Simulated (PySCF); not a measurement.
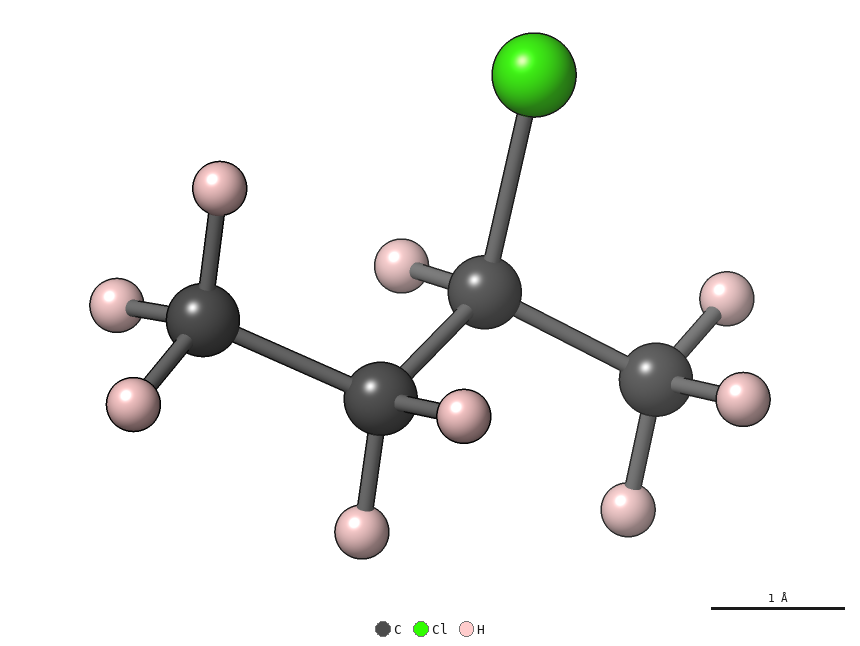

The picture shows a molecular structure as a ball-and-stick model.

Computed geometry: PBE0-D3(BJ)/def2-SVP optimisation. No frequency run is at hand to confirm it as a minimum.

**Give the formula.**

C₄H₉Cl, 14 atoms: 4 carbon, 9 hydrogen and 1 chlorine.

**How many bonds of each kind are drawn?**

9 C–H, 3 C–C, 1 C–Cl.

The parts below concern this one geometry. Atoms keep their numbers from picture to picture.

**Shape**

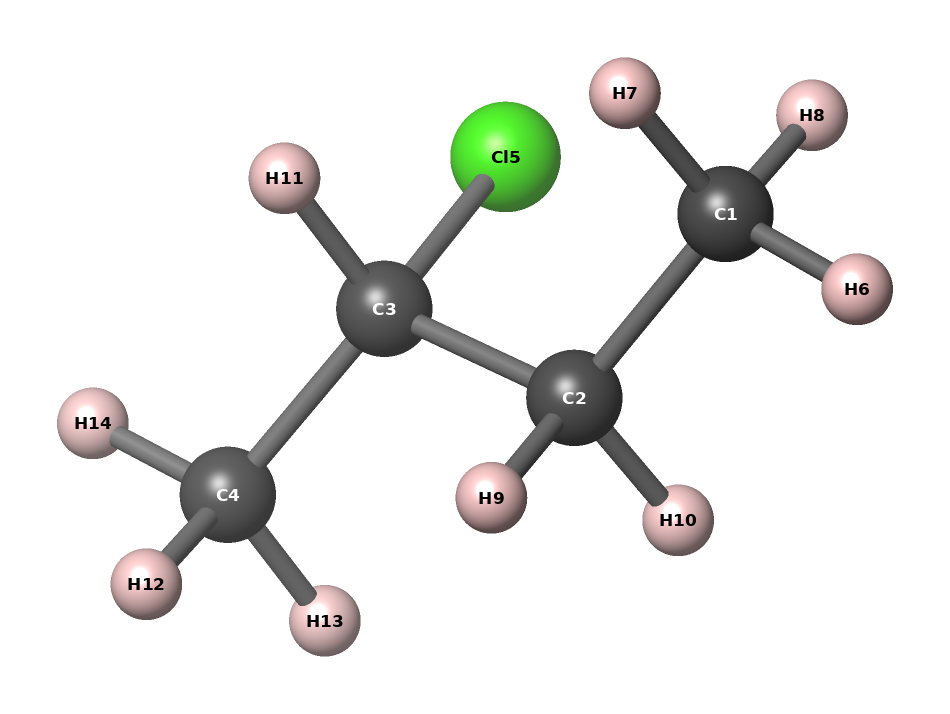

No frequency run is at hand to confirm it as a minimum.

Estimate the angles C1–C2–C3, C1–C2–H9, C2–C1–H6, C2–C1–H7, C2–C1–H8, C2–C3–Cl5, C2–C3–H11, C3–C2–H9, C3–C4–H12, C3–C4–H13, C4–C3–Cl5, C4–C3–H11.

```csv
angle,degrees
C1–C2–C3,114.7
C1–C2–H9,109.9
C2–C1–H6,111.1
C2–C1–H7,111.3
C2–C1–H8,110.7
C2–C3–Cl5,109.9
C2–C3–H11,109.7
C3–C2–H9,106.8
C3–C4–H12,109.9
C3–C4–H13,110.6
C4–C3–Cl5,108.8
C4–C3–H11,110.2
```

**Bond orders**

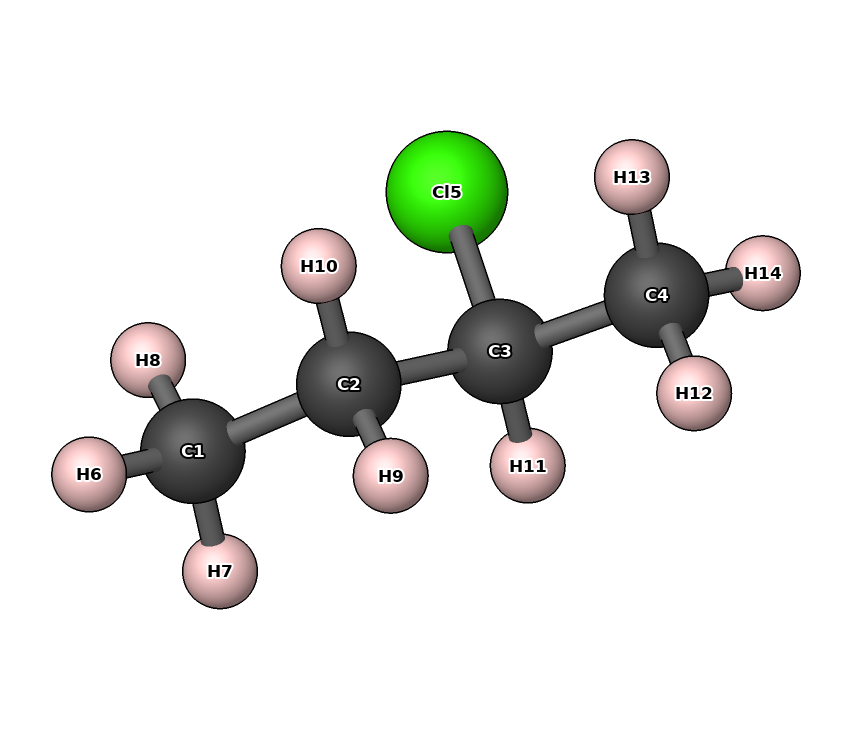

The thickness of each stick grows with its Mayer bond order. No frequency run is at hand to confirm it as a minimum. Level of theory: PBE0/pcSseg-1 (PySCF 2.14.0).

List the Mayer bond orders of C1–C2, C1–H6, C1–H7, C1–H8, C2–C3, C2–H9, C2–H10, C3–C4, C3–Cl5, C3–H11, C4–H12, C4–H13, C4–H14. Atoms whose distances differ by more than 0.02 Å in this geometry are listed apart.

```tsv
bond	Mayer order	length (Å)
C1–C2	1.06	1.518
C1–H6	0.97	1.100
C1–H7	0.96	1.102
C1–H8	0.96	1.100
C2–C3	0.98	1.519
C2–H9	0.94	1.105
C2–H10	0.94	1.103
C3–C4	1.02	1.513
C3–Cl5	0.98	1.811
C3–H11	0.93	1.102
C4–H12	0.95	1.102
C4–H13	0.96	1.100
C4–H14	0.96	1.099
```

**NMR shielding**

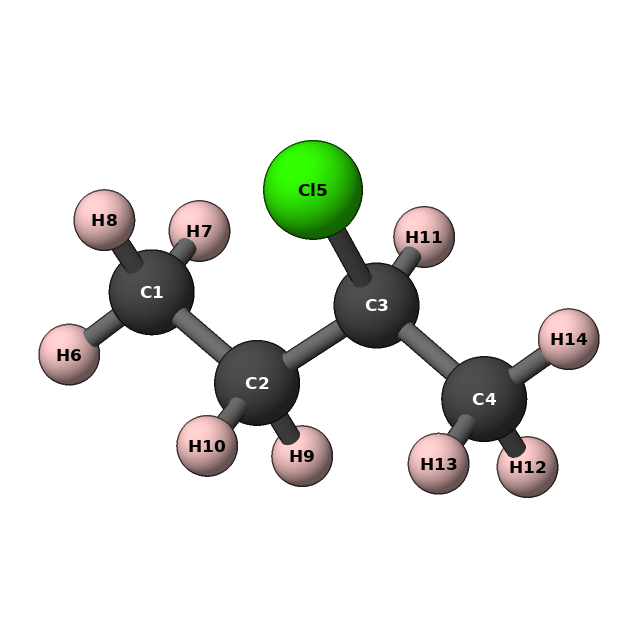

No frequency run is at hand to confirm it as a minimum. Method: GIAO PBE0/pcSseg-1 NMR shielding, non-relativistic, gas phase (PySCF 2.14.0). Principal shieldings σ11 ≤ σ22 ≤ σ33, span Ω = σ33 − σ11, skew κ = 3(σiso − σ22)/Ω.

**Which C atom has the most anisotropic shielding?**

C3, with a span of 62 ppm.

Give the shielding tensors of the C atoms.

```json
{"atom": "C1", "σ11": "158.3", "σ22": "167.4", "σ33": "185.3", "σiso": "170.4", "Ω": "27.0", "κ": "0.33"}
{"atom": "C2", "σ11": "135.5", "σ22": "140.2", "σ33": "168.5", "σiso": "148.1", "Ω": "32.9", "κ": "0.72"}
{"atom": "C3", "σ11": "86.6", "σ22": "121.2", "σ33": "148.7", "σiso": "118.9", "Ω": "62.1", "κ": "−0.11"}
{"atom": "C4", "σ11": "134.4", "σ22": "150.2", "σ33": "184.0", "σiso": "156.2", "Ω": "49.6", "κ": "0.36"}
```

Shieldings and span in ppm.

**Core levels**

No frequency run is at hand to confirm it as a minimum. Method: delta-SCF UKS SCAN, pcX-2 on the ionised atom, pcseg-1 elsewhere, spin-free X2C (PySCF 2.14.0).

Give the core-electron binding energies (to vacuum; p and d levels without spin–orbit splitting) of C1 1s, C2 1s, C3 1s, C4 1s, Cl5 1s, Cl5 2p.

| atom | level | binding energy (eV) |
| --- | --- | --- |
| C1 | 1s | 290.7 |
| C2 | 1s | 290.9 |
| C3 | 1s | 292.2 |
| C4 | 1s | 291.0 |
| Cl5 | 1s | 2828.1 |
| Cl5 | 2p | 206.1 |

Run times: 3 timed runs behind this (inputs of 14 atoms) needed 11 to 38 s of wall time each, on one thread (processor not recorded). Of these: PBE0/pcSseg-1 NMR shielding, 11 s; PBE0-D3(BJ)/def2-SVP geometry optimisation, 19 s. The times give a sense of scale, and aren't a controlled comparison.
